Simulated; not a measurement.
# Bands of 1T-SnS₂ 3 layers along high-symmetry lines

1T-SnS₂ 3 layers, a = 3.663 Å in the plane. The bands below were computed with PBE (a plane-wave cutoff of 420 eV and 18 × 18 × 1 k-points). Zero is the top of the valence band.

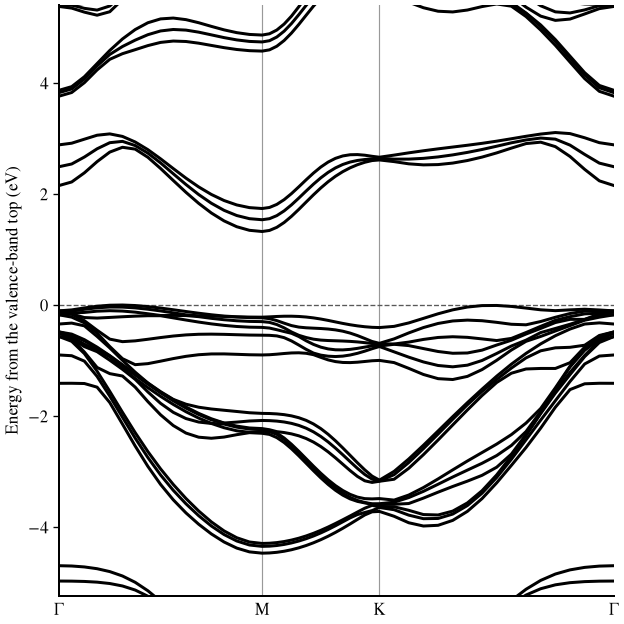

On the lines shown, the highest filled state is between Γ and M (about 31 % of the way from Γ), the lowest empty one at M. The gap between them is 1.32 eV and indirect; the smallest vertical gap is 1.54 eV, at M. Another maximum, between K and Γ (about 50 % of the way from K), lies only 8 meV lower. The uppermost set of filled bands, 15 in number, spans 4.5 eV on these lines. Gaps from PBE tend to fall short of measured ones, often by a third or more. Spin–orbit coupling is left out.

| point | highest filled (eV) | lowest empty (eV) | difference (eV) |
| --- | --- | --- | --- |
| Γ | −0.11 | 2.15 | 2.26 |
| M | −0.22 | 1.32 | 1.54 |
| K | −0.41 | 2.61 | 3.02 |

The run (SCF, bands and DOS, PBE-D3(BJ), SnS2, 9 atoms, k-mesh 18×18×1, cutoff 420 eV) took 41 s on 4 threads of Arm Neoverse V1, shared host.
